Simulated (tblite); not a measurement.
C2H7B4F: saddle-point search

- system: C2H7B4F (nido-2,3-C2B4H8 (F for H, site b on B))
- method: GFN2-xTB saddle search (eigenvector following) and harmonic vibrations, gas phase (tblite 0.8.0)

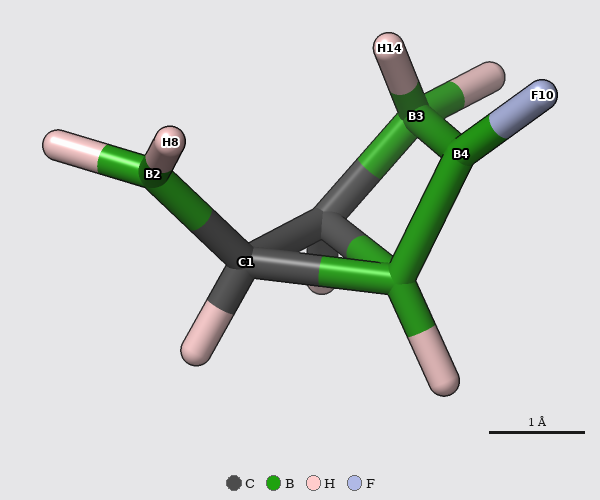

The starting structure (stick view, seen at a tilt; atoms are numbered from 1 in the order of the input).

**Input file**
```
{"job": {"xc": "GFN2-xTB", "basis": "xTB", "kind": "saddle"}, "charge": 0, "multiplicity": 1}
C     -0.676986    -0.877232     0.235893
B     -1.980548    -0.049168     0.431424
B      0.867406     0.637618    -1.085688
B      1.051912     1.120632     0.687150
B      0.839135    -0.441177     0.752120
C      0.238438    -0.714591    -0.892964
H     -0.915982    -1.931094     0.407972
H     -2.115985     0.741692     1.283568
H      1.675095     0.909373    -1.887824
F      1.569304     2.220168     1.173525
H      1.567618    -1.277978     1.137106
H      0.546580    -1.607224    -1.422704
H     -2.896475    -0.293206    -0.261051
H      0.230489     1.562187    -0.558526
```

The first line tells a small driver script what to run in tblite; the rest is the geometry in Å.

Machine: 1 CPU thread, shared host.

Launched with:
```bash
OMP_NUM_THREADS=1 python <driver script> task.json out
```

**The program's output**
```
step      E/eV     max force
  0    -475.42470   0.0442
  1    -475.43024   0.0487
  2    -475.43233   0.1173
  3    -475.43147   0.0305
  4    -475.43270   0.0463
  5    -475.43277   0.0051
  6    -475.43277   0.0000
lowest wavenumbers (cm-1): -278.4 90.6 166.5 244.0 265.2 318.8
```

**Trajectory as extended XYZ (Å, eV, eV/Å), 7 frames, from step=0 to step=6**
```
14
Properties=species:S:1:pos:R:3:forces:R:3 step=0 energy=-475.42470
C    -0.6770   -0.8772    0.2359    0.0050  -0.0080   0.0050
B    -1.9805   -0.0492    0.4314    0.0150   0.0100   0.0000
B     0.8674    0.6376   -1.0857   -0.0070  -0.0040   0.0030
B     1.0519    1.1206    0.6871   -0.0110  -0.0070   0.0010
B     0.8391   -0.4412    0.7521    0.0070  -0.0040  -0.0060
C     0.2384   -0.7146   -0.8930   -0.0010  -0.0110   0.0010
H    -0.9160   -1.9311    0.4080    0.0010  -0.0070   0.0070
H    -2.1160    0.7417    1.2836    0.0170   0.0080   0.0050
H     1.6751    0.9094   -1.8878   -0.0110   0.0010   0.0040
F     1.5693    2.2202    1.1735   -0.0310   0.0070   0.0090
H     1.5676   -1.2780    1.1371    0.0120  -0.0030  -0.0100
H     0.5466   -1.6072   -1.4227    0.0000  -0.0080   0.0010
H    -2.8965   -0.2932   -0.2611    0.0210   0.0340  -0.0190
H     0.2305    1.5622   -0.5585   -0.0170  -0.0100  -0.0010
14
Properties=species:S:1:pos:R:3:forces:R:3 step=1 energy=-475.43024
C    -0.6708   -0.8939    0.2439   -0.0050   0.0090   0.0080
B    -1.9550   -0.0302    0.4234    0.0110   0.0240   0.0210
B     0.8523    0.6346   -1.0771   -0.0030  -0.0020   0.0020
B     1.0364    1.1092    0.6994    0.0050   0.0150   0.0090
B     0.8516   -0.4568    0.7456    0.0060   0.0030  -0.0030
C     0.2392   -0.7269   -0.8897   -0.0010  -0.0010   0.0010
H    -0.9131   -1.9463    0.4141   -0.0020  -0.0020   0.0050
H    -2.0595    0.8090    1.2358    0.0160  -0.0320  -0.0330
H     1.6546    0.9197   -1.8801   -0.0060   0.0000   0.0040
F     1.5119    2.2213    1.1989   -0.0300  -0.0240  -0.0050
H     1.5921   -1.2894    1.1166    0.0050   0.0010  -0.0070
H     0.5453   -1.6163   -1.4257   -0.0020  -0.0040   0.0000
H    -2.8823   -0.2789   -0.2522    0.0120   0.0210  -0.0020
H     0.1974    1.5449   -0.5527   -0.0060  -0.0080  -0.0020
14
Properties=species:S:1:pos:R:3:forces:R:3 step=2 energy=-475.43233
C    -0.6644   -0.9081    0.2499   -0.0150   0.0240   0.0110
B    -1.9269   -0.0087    0.4174    0.0030   0.0300   0.0370
B     0.8410    0.6295   -1.0685    0.0010   0.0030   0.0030
B     1.0176    1.0978    0.7127    0.0340   0.0710   0.0330
B     0.8667   -0.4726    0.7343    0.0060   0.0180   0.0050
C     0.2404   -0.7406   -0.8880   -0.0010   0.0080   0.0020
H    -0.9123   -1.9582    0.4214   -0.0030   0.0030   0.0030
H    -1.9954    0.8718    1.1917    0.0080  -0.0690  -0.0600
H     1.6424    0.9239   -1.8689   -0.0020   0.0000   0.0010
F     1.4345    2.2248    1.2317   -0.0400  -0.1020  -0.0420
H     1.6198   -1.3001    1.0903   -0.0050   0.0070  -0.0030
H     0.5419   -1.6279   -1.4299   -0.0020   0.0020   0.0000
H    -2.8693   -0.2575   -0.2371    0.0090   0.0100   0.0120
H     0.1640    1.5260   -0.5569    0.0070  -0.0040  -0.0010
14
Properties=species:S:1:pos:R:3:forces:R:3 step=3 energy=-475.43147
C    -0.6688   -0.8990    0.2470   -0.0030   0.0050   0.0040
B    -1.9460   -0.0240    0.4202    0.0060   0.0150   0.0130
B     0.8474    0.6341   -1.0738   -0.0010  -0.0010   0.0020
B     1.0316    1.1050    0.7045    0.0020   0.0090   0.0060
B     0.8560   -0.4620    0.7431    0.0040   0.0010  -0.0020
C     0.2391   -0.7304   -0.8883    0.0000  -0.0010   0.0010
H    -0.9122   -1.9510    0.4163   -0.0010  -0.0010   0.0030
H    -2.0372    0.8337    1.2136    0.0110  -0.0180  -0.0220
H     1.6481    0.9228   -1.8770   -0.0030   0.0000   0.0030
F     1.4906    2.2204    1.2096   -0.0210  -0.0140  -0.0020
H     1.6005   -1.2932    1.1086    0.0030   0.0010  -0.0050
H     0.5435   -1.6187   -1.4270   -0.0010  -0.0020   0.0000
H    -2.8794   -0.2772   -0.2450    0.0070   0.0130   0.0010
H     0.1867    1.5396   -0.5518   -0.0040  -0.0050  -0.0020
14
Properties=species:S:1:pos:R:3:forces:R:3 step=4 energy=-475.43270
C    -0.6650   -0.9059    0.2500   -0.0030   0.0060   0.0030
B    -1.9293   -0.0110    0.4183    0.0020   0.0060   0.0080
B     0.8424    0.6302   -1.0693    0.0000   0.0010   0.0010
B     1.0200    1.0985    0.7122    0.0130   0.0290   0.0140
B     0.8657   -0.4707    0.7349    0.0020   0.0060   0.0020
C     0.2399   -0.7388   -0.8880   -0.0010   0.0010   0.0010
H    -0.9124   -1.9562    0.4220   -0.0010   0.0010   0.0010
H    -2.0002    0.8640    1.1940    0.0030  -0.0140  -0.0120
H     1.6446    0.9222   -1.8699   -0.0010   0.0000   0.0000
F     1.4387    2.2232    1.2304   -0.0170  -0.0400  -0.0160
H     1.6177   -1.2987    1.0915   -0.0010   0.0020  -0.0010
H     0.5407   -1.6265   -1.4297   -0.0010   0.0000   0.0000
H    -2.8706   -0.2590   -0.2372    0.0020   0.0020   0.0020
H     0.1677    1.5285   -0.5591    0.0020  -0.0010  -0.0010
14
Properties=species:S:1:pos:R:3:forces:R:3 step=5 energy=-475.43277
C    -0.6645   -0.9064    0.2506    0.0000   0.0000   0.0000
B    -1.9271   -0.0094    0.4181   -0.0010   0.0000   0.0010
B     0.8417    0.6301   -1.0689    0.0000   0.0000   0.0000
B     1.0189    1.0974    0.7138    0.0030   0.0030   0.0010
B     0.8669   -0.4716    0.7339    0.0010   0.0000   0.0000
C     0.2400   -0.7396   -0.8878    0.0000   0.0000   0.0000
H    -0.9125   -1.9564    0.4231    0.0000   0.0000   0.0000
H    -1.9951    0.8674    1.1911    0.0000  -0.0010  -0.0010
H     1.6446    0.9217   -1.8689    0.0000   0.0000   0.0000
F     1.4312    2.2222    1.2335   -0.0030  -0.0040  -0.0010
H     1.6201   -1.2991    1.0890    0.0000   0.0000   0.0000
H     0.5402   -1.6272   -1.4298    0.0000   0.0000   0.0000
H    -2.8695   -0.2568   -0.2358    0.0000   0.0000   0.0000
H     0.1652    1.5276   -0.5619    0.0000   0.0000   0.0000
14
Properties=species:S:1:pos:R:3:forces:R:3 step=6 energy=-475.43277
C    -0.6644   -0.9061    0.2505    0.0000   0.0000   0.0000
B    -1.9268   -0.0090    0.4185    0.0000   0.0000   0.0000
B     0.8421    0.6299   -1.0690    0.0000   0.0000   0.0000
B     1.0189    1.0972    0.7140    0.0000   0.0000   0.0000
B     0.8674   -0.4717    0.7334    0.0000   0.0000   0.0000
C     0.2401   -0.7398   -0.8879    0.0000   0.0000   0.0000
H    -0.9126   -1.9560    0.4233    0.0000   0.0000   0.0000
H    -1.9947    0.8673    1.1920    0.0000   0.0000   0.0000
H     1.6454    0.9209   -1.8688    0.0000   0.0000   0.0000
F     1.4282    2.2225    1.2346    0.0000   0.0000   0.0000
H     1.6205   -1.2993    1.0883    0.0000   0.0000   0.0000
H     0.5400   -1.6275   -1.4299    0.0000   0.0000   0.0000
H    -2.8693   -0.2558   -0.2355    0.0000   0.0000   0.0000
H     0.1651    1.5275   -0.5634    0.0000   0.0000   0.0000
```

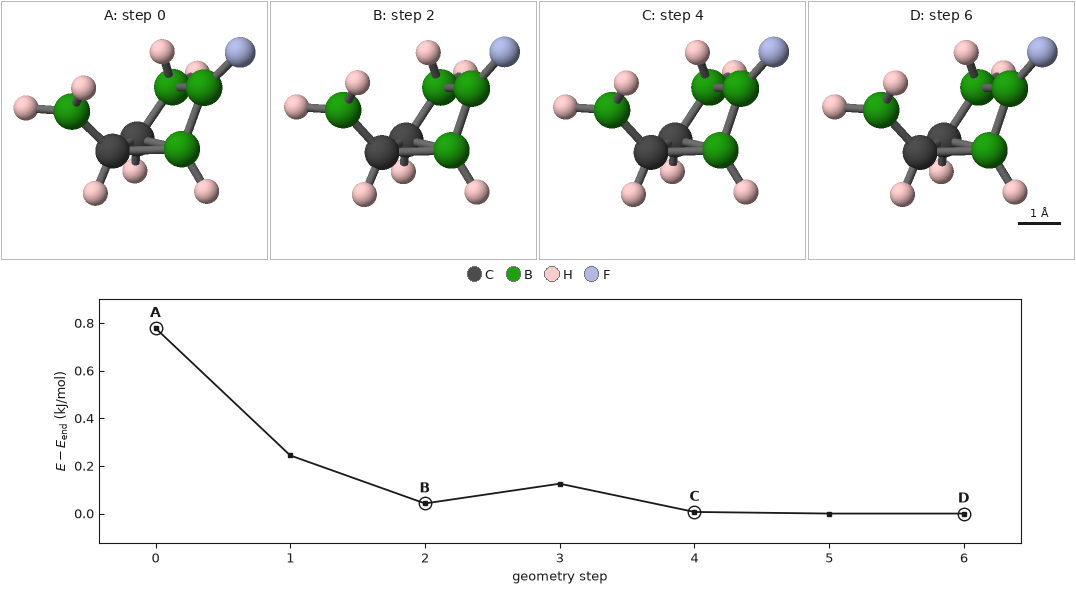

Frames of the saddle-point search (ball-and-stick view, seen at a tilt) above the curves, on which the letters mark them (steps are counted from 0).

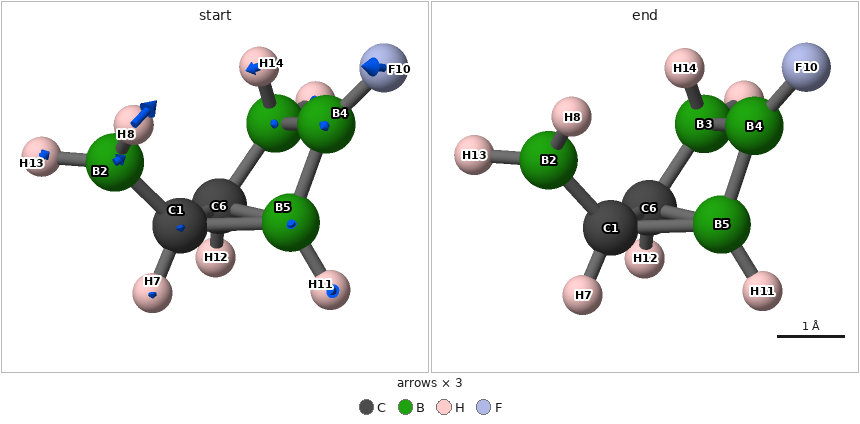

Before (left) and after (right) the saddle-point search, at one scale (ball-and-stick view, seen at a tilt). The blue arrows give the displacements, magnified 3 times. Over 6 geometry steps the energy falls by 0.78 kJ/mol. Largest force component: 0.034 eV/Å at the start, under 0.0001 eV/Å at the end. The largest move after the best rigid fit is that of H8, 0.20 Å. Largest moves by element: H 0.20 Å, F 0.15 Å, B 0.07 Å, C 0.03 Å. Distances before and after: B5–C6 1.773 → 1.759 Å, B3–H14 1.240 → 1.233 Å, B3–B4 1.847 → 1.852 Å. Among the angles that change: B2–C1–C6 124.2° → 121.3°, B2–C1–H7 108.0° → 110.6°. (Atoms are counted from 1 in the order of the input.)

**Results in brief**

| quantity | value |
| --- | --- |
| outcome | converged |
| total energy | −475.4328 eV |
| point group | C1 |
| wall time | 1.9 s |
| peak memory | 0.19 GiB |

Hardware: one thread of Intel Xeon 6975P-C. The machine was shared with other jobs.
